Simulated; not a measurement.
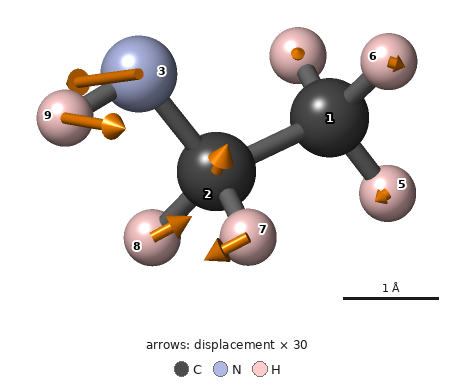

A constrained relaxation of C$_{2}$H$_{6}$N (multiplicity 2). The starting structure is drawn; orange arrows show the displacements, 30 times their true length. The two geometries are superimposed by the best rigid fit.

The picture is a ball-and-stick view, seen at a tilt.

Computed with an electronic-structure code, UKS PBE0-D4/def2-TZVP. (held fixed: the distance between atoms 2 (C) and 8 (H), counting from 1; force threshold 0.005 eV/Å; at most 200 steps)

Q: Describe the change and its energy.

A: After 6 geometry steps the energy has fallen by 0.006 eV. The largest force component goes from 0.23 to 0.00094 eV/Å. The atom that moves furthest after the best rigid fit is the N atom (0.046 Å). By element the largest moves are N 0.046 Å, H 0.036 Å, C 0.013 Å. Some distances before and after: C–N 1.431 → 1.421 Å.

Time and hardware: the run behind this (9 atoms in its input) took 8.5 s (wall time) on 4 threads (processor not recorded). The program was a development build.
